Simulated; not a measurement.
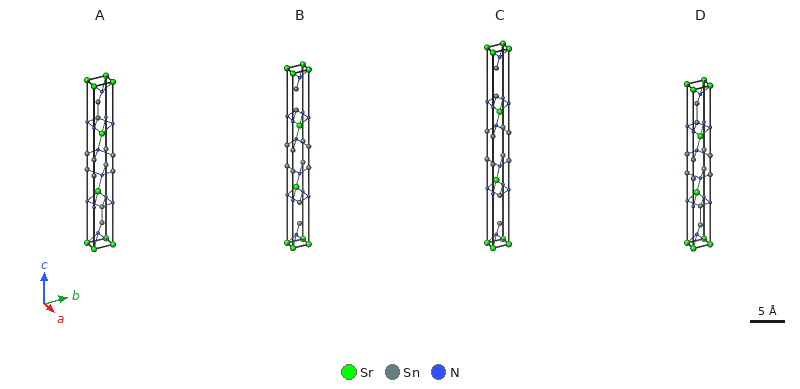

4 geometries from one relaxation of solid SrSn2N2 (built on the CaGa2As2-166 type type), in shuffled order. A ball-and-stick model of the conventional cell (3 times the calculation's cell), seen slightly off an axis. Lengths and directions refer to the drawn axes.

Method: DFT, PBEsol, plane waves, PAW. Set-up: plane-wave cutoff 420 eV; k-point mesh 6 × 6 × 6; occupations fermi dirac; smearing width 0.03 eV; no spin polarisation; cell and atoms relaxed; force threshold 0.01 eV/Å; at most 120 steps.

Put them in the order of the run, from the start to the converged end.

Answer. A, D, B, C. They are steps 0, 4, 6, 17, at +3.877 eV per cell of the calculation, +1.296 eV per cell of the calculation, +0.411 eV per cell of the calculation relative to the last. Over 14 accepted moves (17 points after the start) the energy falls by 3.877 eV per cell of the calculation. The largest force component goes from 5.7 to 0.0037 eV/Å. The pressure goes from −8.45 to 0.00 GPa. The SCF was repeated 3 times at an unchanged geometry on a basis and grid sized afresh for the cell, which shifted the energy by 36.5 meV per cell of the calculation at most. The largest moves relative to the cell, 0.70 Å, are those of Sn atoms. Largest moves by element: Sn 0.70 Å, N 0.68 Å. Sr stays in place. The drawn cell changes as follows: a = b 4.038 → 3.414 Å (−15.5 %), c 25.302 → 30.409 Å (+20.2 %); the volume changes by −14.1 %. Among the contacts that change: Sn–Sn 2.464 → 4.354 Å, Sr–Sr 4.038 → 3.414 Å, N–Sr 3.039 → 2.581 Å, N–Sn 2.551 → 2.321 Å. Bond angles that change, for instance: Sn–N–Sn 104.6° → 94.7°, N–Sn–N 104.6° → 94.7°, Sr–N–Sn 164.0° → 171.6°. The space group stays R-3m (No. 166). The run took 55 s on 2 threads of Arm Neoverse V1, with other jobs on the host, peak memory 0.43 GiB.
